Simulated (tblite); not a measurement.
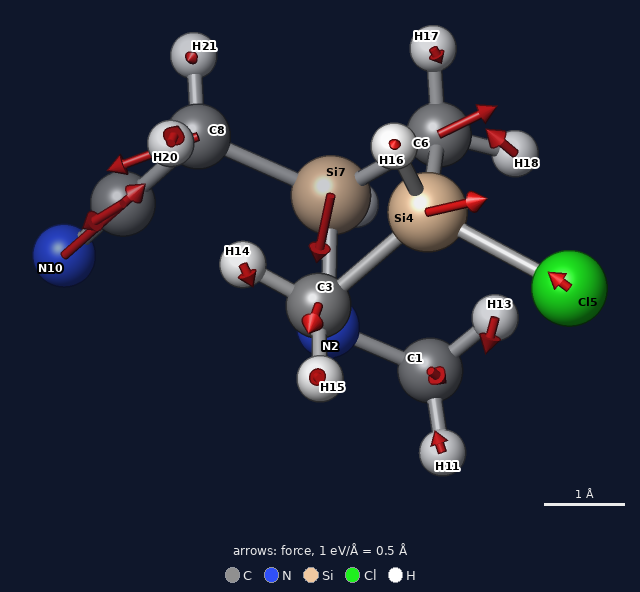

Starting geometry of C5H11ClN2Si2 with the computed forces as red arrows. The picture is a ball-and-stick view, seen at a tilt.

These are results of GFN2-xTB geometry optimisation, gas phase in tblite, not measurements. 

Q: Is this structure relaxed? If not, where do the atoms go?

A: It isn't relaxed: the largest force vector, on an N atom, is 3.27 eV/Å. The final displacements have little in common with the starting forces (cosine between the two patterns 0.13). Over 232 geometry steps the energy falls by 31.2 kcal/mol. The largest moves after the best rigid fit, 2.52 Å, are those of H atoms. Largest moves by element: H 2.52 Å, C 1.74 Å, Cl 1.62 Å, N 1.55 Å, Si 0.68 Å. Near-neighbour distances that change, for instance: N–Si 1.808 → 1.714 Å, Cl–Si 2.085 → 2.017 Å, C–C 1.489 → 1.423 Å, C–Si 1.851 → 1.917 Å. Bond angles that change, for instance: C–N–Si 103.4° → 124.3°, C–N–Si 102.9° → 118.5°, N–Si–H 108.8° → 117.3°. Among other motions, torsion angles change about C–Si by about 50°, C–Si by about 35°, C–Si by about 20°. The run took 3.2 s on 1 thread of Arm Neoverse V1 (shared host).
